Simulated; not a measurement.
## Run report: Gd, single-point calculation

System: Gd (P6₃/mmc, 2 atoms in the cell).
Method: DFT PBE+U, scalar-relativistic, plane waves, PAW, Ueff = 6 eV on Gd f, spin-polarised.

It belongs to a series of runs on one base structure; here: bulk in the cell of the (0 0 1) plane. Figures and captions count atoms from 1; the log counts them from 0 in places.

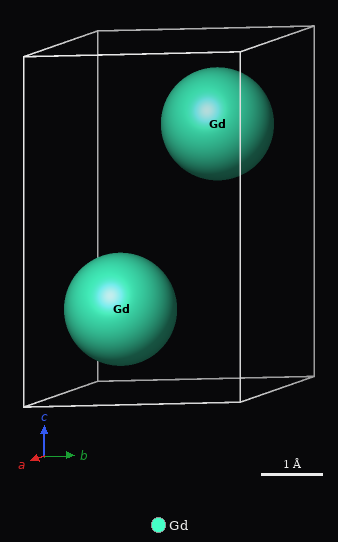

*The structure (spheres-only view of the cell of the calculation, seen slightly off an axis).*

Input:
```yaml
crystal:
  lattice:
    - [3.6515676241, 0.0, 0.0]
    - [-1.8257838121, 3.1623503261, 0.0]
    - [0.0, 0.0, 5.8528460087]
  atoms:
    - { symbol: Gd, position: [0.3333333333, 0.6666666667, 0.75], spin: 8.25 }
    - { symbol: Gd, position: [0.6666666667, 0.3333333333, 0.25], spin: 8.25 }
basis:
  ecutwfc: 420
kpoints:
  mp_grid: { grid: [9, 9, 5] }
hamiltonian:
  xc: pbe
  hubbard: { sites: [{ species: Gd, l: f, u_eff: 6.0 }] }
scf:
  occupations: { method: gaussian, width: 0.1 }
  lower_state_search: "off"
output:
  forces: true
  stress: true
  eigenvalues: true
  hubbard: { sites: [{ species: Gd, l: f }] }
  populations: true
magnetization:
  spin_polarized: true
checkpoint:
  read: start.run
  write: ck
  compress: false
  write_wavefunctions: false
  write_every: 100000
```

Hardware: 4 threads of Arm Neoverse V2, 24 GiB of memory available, shared host.

Launch command:
```bash
dft run input.yaml --threads 4 --pin off --max-ram 10240MiB --backend cpu --events-out ev --progress --plain --runs-dir out
```

What the program printed:
```
Gd: projections on atomic orbitals take those of the free atom [Kr 4d10] 4f7 5s2 5p6 5d1 6s2, of charge +0.00 (hamiltonian.pseudopotentials.projection_atoms); the dataset's partial waves leave at most 2.5e-4 of an orbital's norm unspanned inside its sphere
Engine: dft, aarch64-unknown-linux-gnu
Pseudopotentials: kind: paw
Pseudopotential: Gd, paw, valence charge 18, recommended cutoff 420 eV (normal), Gd.paw
Functional definition: PBE
  parameter kappa = 0.804
  parameter beta = 0.06672455060314922
  exchange = pbe_x(kappa = kappa, mu = beta*pi^2/3)
  correlation = pbe_c(beta = beta)
Crystal: 2 atoms, lattice volume = 67.586 Å³
Basis set: ecut = 420 eV, 1315 PW (Γ), exchange–correlation on 50×50×80 points (8 copies of the dense FFT grid, shifted against one another)
Bands: 32, of which v1, the nominal top of the filled ones, is band 18 counted from 1 (17 counted from 0)
Symmetry: 24 space group operations
Space group: P63/mmc (ITA 194), of the structure as read, at distance tolerance 4.1e-5 Å
Magnetic group: BNS 194.263 (UNI 1493), of the structure as read, at distance tolerance 4.1e-5 Å
k-points: 36 of 405
Non-local potential: Gd, projectors of the file, l = 0: 3, l = 1: 2, l = 2: 2, l = 3: 3
PAW form: soft (Blöchl's): semilocal exchange-correlation on the pseudo side does not see the compensation charge
PAW one-centre angular grid: Gd, 590 points (default); XC on 64 Gauss nodes
Initial density: read from a saved state, or passed on in memory by an earlier SCF of this step, an earlier step, the calling program or the single point that the run made first
Stability of the state it starts from, as read at its close in the collinear treatment: not read negative (Ritz values of 1 − χ₀K, real part plus size of imaginary part, from 0.94 to 1.0, by its mixing steps under the symmetry group of the SCF that read it); its run was given moments
Starting moments: Σ|m| = 16.5 μB on 2 of 2 sites; this step starts from the density that it was given
Initial wavefunctions: pseudopotential atomic-orbital guess
Functional: x = pbe(κ = 0.804, μ = 0.2195149727645171), c = pbe(β = 0.06672455060314922)
iter 1 solved again at ethr=3.94e-6 eV; its pass at ethr=3.10e-3 eV (dr2=1.42e-3 eV) is discarded
SCF iter   1: F=—  HF=-18664.281746 eV  |F-HF|=—  |Δ(HF+E_count)|=         —  Δρ=7.03e-4 (↑5.16e-4 ↓7.03e-4)  dr2=1.44e-3  dr2_m=4.05e-5  M=15.643 μB ∫|m|=15.643 μB  β_m=0.30  ethr=3.94e-6  ⟨swp⟩=2.3  Hψ=12834  notcnv=0
preconditioner: auto → Kerker (q_TF=auto, 2.456 Å⁻¹)  [metal: Δε(μ)=0.016 eV  Ē_g=14.864 eV  σ=0.100 eV  W_gap=0.09  n_scr=22 (ndim 8)  ℏωp=25.6 eV  f_vac=0.000  D(μ)=2.38/eV (n_scr^D=22)]
spin=Collinear: Kerker preconditioning applied to the charge; magnetization (m = ρ↑ − ρ↓) channel mixes plain (no charge-response kernel on spin).
SCF iter   2: F=—  HF=-18664.281752 eV  |F-HF|=—  |Δ(HF+E_count)|=   5.81e-6  Δρ=5.89e-4 (↑4.18e-4 ↓5.89e-4)  dr2=1.02e-3  dr2_m=2.78e-5  M=15.639 μB ∫|m|=15.639 μB  β_m=0.43  ethr=3.94e-6  ⟨swp⟩=1.0  Hψ=2304  notcnv=0
SCF iter   3: F=—  HF=-18664.281783 eV  |F-HF|=—  |Δ(HF+E_count)|=   3.17e-5  Δρ=2.23e-4 (↑1.35e-4 ↓2.23e-4)  dr2=1.43e-4  dr2_m=4.30e-6  M=15.626 μB ∫|m|=15.626 μB  β_m=0.64  ethr=2.82e-6  ⟨swp⟩=2.0  Hψ=2507  notcnv=0
SCF iter   4: F=—  HF=-18664.281808 eV  |F-HF|=—  |Δ(HF+E_count)|=   2.49e-5  Δρ=4.87e-5 (↑4.39e-5 ↓4.87e-5)  dr2=1.57e-6  dr2_m=7.41e-7  M=15.618 μB ∫|m|=15.618 μB  β_m=0.68  ethr=3.97e-7  ⟨swp⟩=2.2  Hψ=2634  notcnv=0
SCF iter   5: F=—  HF=-18664.281815 eV  |F-HF|=—  |Δ(HF+E_count)|=   6.87e-6  Δρ=2.31e-5 (↑2.23e-5 ↓2.31e-5)  dr2=2.72e-7  dr2_m=2.32e-7  M=15.617 μB ∫|m|=15.617 μB  β_m=0.73  ethr=4.35e-9  ⟨swp⟩=2.2  Hψ=3599  notcnv=0
SCF iter   6: F=-18664.281818 eV  HF=-18664.281817 eV  |F-HF|=1.96e-7  |Δ(HF+E_count)|=   2.27e-6  Δρ=9.48e-6 (↑8.58e-6 ↓9.48e-6)  dr2=3.57e-8  dr2_m=4.09e-8  M=15.616 μB ∫|m|=15.616 μB  ethr=2.78e-10  ⟨swp⟩=7.0  Hψ=11191  notcnv=0
SCF 1 converged in 6 iterations: F = -18664.281818 eV  dr2 = 3.57e-8
  greatest PAW one-centre occupation: 0.999 electrons in one spin orbital (limit 2), on the Gd atom at site 1 (counted from 0), in its partial waves of l = 0
```

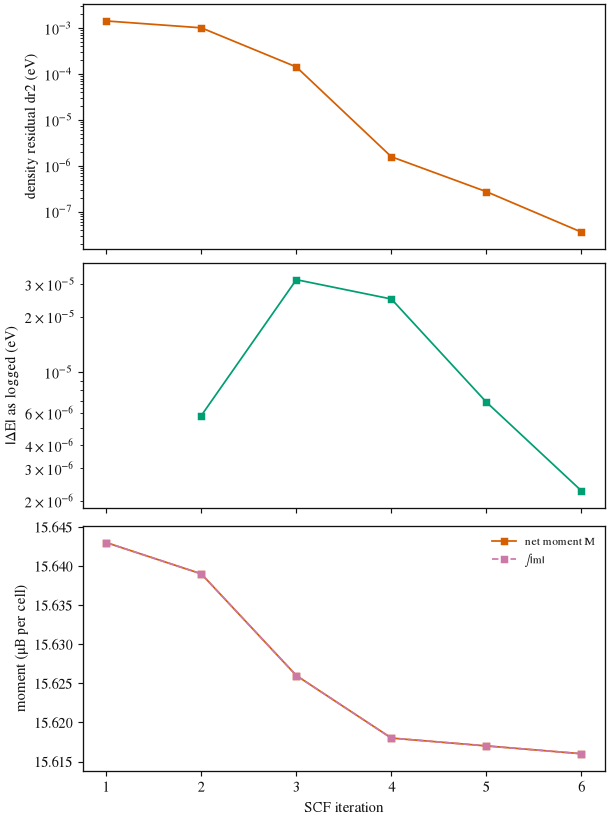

*Convergence of the self-consistent field: density residual dr2, size of the energy change and magnetic moment against the SCF iteration.*

The residual falls at every step. The net moment stays at 15.6 μB per cell.

```
SCF converged after 6 iterations
Magnetization: 15.6157 μB (25.8078 up, 10.1922 down)
Absolute magnetization: 15.6157 μB (∫|ρ↑−ρ↓|, with the PAW one-centre terms)
Spin contamination: 0.0153 ħ² per cell (⟨S²⟩ above its minimum at these occupations)
Per-site moments (μB) at R_I (Å): [(7.497812242728541, 1.4877817869633672), (7.497812242728541, 1.4877817869633672)]
Free energy (F): -18664.281818 eV
Harris-Foulkes:  -18664.281817 eV  (|F-HF|=1.96e-7)
Internal energy: -18664.269776 eV  (E = F + TS)
E sigma→0 (E₀):  -18664.275797 eV
Entropy (-TS):   -0.012042 eV (-6.021 meV/atom)
Fermi energy:    12.038047 eV
--- Per-component energies (eV) ---
  E_band       = -127.849329
  E_kinetic    = 808.046219
  E_local      = -4271.058407  (includes V_loc(G=0)·N_el)
  E_nonlocal   = 570.465931
  E_hartree    = 1758.062290
  E_xc         = -467.436648
  E_vxc        = -506.915183  (∫ρ·V_xc dr)
  E_hubbard    = 0.046577  (on-site DFT+U / exact-exchange correction)
  E_vhub       = -41.915038  (the Hubbard potential's part of the band-sum identity)
  E_paw        = -12894.795936  (= ΣΔE_a)
  E_vpaw       = -202.600195  (= ΣTr[D̂ρ^β])
  E_aug_tail   = 0.000000  (compensation charges beyond the density's cutoff)
  E_ewald      = -4167.599802
  E_smearing   = -0.012042  (= −TS)
  E_closure    = 0.000000  (closes the sum)
  Σ components = -18664.281818   (vs F -18664.281818, Δ=0.00e0)
--- Forces (eV/Å), atoms counted from 1 ---
  atom   1  Gd    -0.00000000     0.00000000     0.00000000
  atom   2  Gd     0.00000000    -0.00000000     0.00000000
  max |Σ_I F_I| component: 9.25e-18 eV/Å
--- Stress (GPa, compression-positive) ---
       -0.006776      -0.000000       0.000000
       -0.000000      -0.006776       0.000000
        0.000000       0.000000       0.123118
  P = ⅓ Tr σ = 0.0365 GPa (0.365 kbar)
--- Band table (eV; the first three rows and the last of 72) ---
  k-point 0 ↑: bands = ["-33.6025", "-33.5426", "-11.2946", "-10.7348", "-10.7348", "-10.6403", "-10.6403", "-10.6316", "3.6444", "3.6536", "3.6653", "3.7077", "3.7077", "3.7145", "3.7145", "3.7280", "3.7280", "3.7292", "3.7681", "3.7681", "3.7905", "3.7950", "6.8939", "9.4380", "12.8318", "13.1851", "13.1851", "13.2759", "13.7697", "13.7697", "14.3887", "14.3887"]
  k-point 1 ↑: bands = ["-33.5968", "-33.5483", "-11.2350", "-10.7258", "-10.7258", "-10.6990", "-10.6494", "-10.6494", "3.6356", "3.6591", "3.6714", "3.6905", "3.6905", "3.7140", "3.7140", "3.7261", "3.7390", "3.7390", "3.7754", "3.7754", "3.7909", "3.7946", "7.1629", "9.3191", "12.4786", "13.0386", "13.0758", "13.0758", "13.5792", "13.5792", "14.7847", "14.7847"]
  k-point 2 ↑: bands = ["-33.5819", "-33.5634", "-11.0755", "-10.8710", "-10.7023", "-10.7023", "-10.6732", "-10.6732", "3.6355", "3.6458", "3.6843", "3.6843", "3.6938", "3.6938", "3.6951", "3.7147", "3.7641", "3.7641", "3.7776", "3.7776", "3.7920", "3.7934", "7.8862", "8.7704", "12.2087", "12.5297", "13.0408", "13.0408", "13.2402", "13.2402", "15.5787", "15.5787"]
  k-point 35 ↓: bands = ["-30.2914", "-30.2914", "-8.7620", "-8.7620", "-8.6390", "-8.5602", "-8.2935", "-8.2935", "11.9088", "12.0218", "12.0218", "12.1046", "13.3908", "13.3908", "14.5499", "14.7251", "14.9092", "14.9092", "15.0404", "15.0404", "15.1176", "15.1326", "15.1603", "15.1603", "15.1674", "15.1674", "15.1724", "15.1724", "15.6164", "16.0896", "17.7624", "17.7624"]
Occupation matrices written to [file]
--- Löwdin populations: 2 sites ---
  site symbol       q [e]    m [muB]
     0     Gd     17.9547     7.7861
     1     Gd     17.9547     7.7861
  spilling = 0.002516 (of n_electrons = 36.000000)
--- Occupation matrices: 2 shells (run DFT+U table (all-electron-ortho-atomic); ε = 6.54e-4) ---
  Gd0 f_4F: site group D3h (-6m2)
  Gd0 f_4F up     Tr n = 6.9968  λ = 0.999 0.999 0.999 1.000 1.000 1.000 1.000  [7× z3 0.14 E''(0.29)]
  Gd0 f_4F dn     Tr n = 0.0046  λ = 0.000 0.000 0.001 0.001 0.001 0.001 0.001  [7× z3 0.14 E''(0.29)]
  Gd1 f_4F: site group D3h (-6m2)
  Gd1 f_4F up     Tr n = 6.9968  λ = 0.999 0.999 0.999 1.000 1.000 1.000 1.000  [7× z3 0.14 E''(0.29)]
  Gd1 f_4F dn     Tr n = 0.0046  λ = 0.000 0.000 0.001 0.001 0.001 0.001 0.001  [7× z3 0.14 E''(0.29)]
  Tr n, λ and their labels are of the run-group-symmetrised matrices; stabiliser: 24 of 48 elements of G0×{1,Θ} (closed), max defect 5.6e-15 at τ = 1.4e-4
```

File populations.tsv:
```
# site	symbol	l	j	q_up	q_dn
# orbitals = lowdin
# n_electrons = 36.000000
# spilling = 0.002516
# projection_atom_Gd: [Kr 4d10] 4f7 5s2 5p6 5d1 6s2
0	Gd	0_5S	-	0.981994	0.983629
0	Gd	0_6S	-	0.416828	0.375176
0	Gd	1_5P	-	2.988185	2.968999
0	Gd	2_5D	-	1.485579	0.751170
0	Gd	3_4F	-	6.997850	0.005311
1	Gd	0_5S	-	0.981994	0.983629
1	Gd	0_6S	-	0.416828	0.375176
1	Gd	1_5P	-	2.988185	2.968999
1	Gd	2_5D	-	1.485579	0.751170
1	Gd	3_4F	-	6.997850	0.005311
```

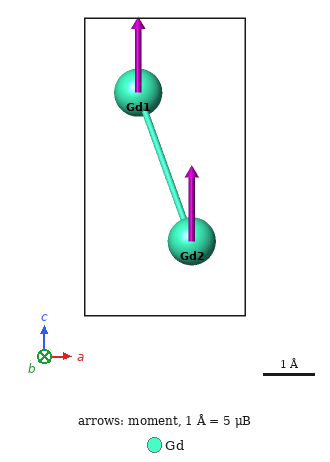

*Magnetic moments of the sites as pink arrows (ball-and-stick view of the cell of the calculation, along the b axis; atoms are numbered from 1 in the order of the input); small moments hardly show. The run is collinear, so the axis drawn is arbitrary.*

Site moments: Gd1, Gd2 (7.50 μB). They are counted near the atoms and needn't add up to the moment of the cell.

Results in brief:

| quantity | value |
| --- | --- |
| outcome | converged |
| space group (tolerance 0.01 Å) | P6₃/mmc (194) |
| electrons treated | 36 |
| free energy | −18664.2818 eV |
| Fermi energy | 12.038 eV |
| gap on the k-point mesh | none (metallic) |
| net moment of the cell | 15.62 μB |
| integrated absolute moment | 15.62 μB |
| pressure | 0.04 GPa |
| largest force (length of the vector) | under 0.001 eV/Å |
| wall time | 2.3 s (CPU time 8.1 s) |
| peak memory | 0.48 GiB |

Notes:

The electronic state found may not be the lowest one. DFT+U on an f shell has many self-consistent states, and spin–orbit coupling is left out here.
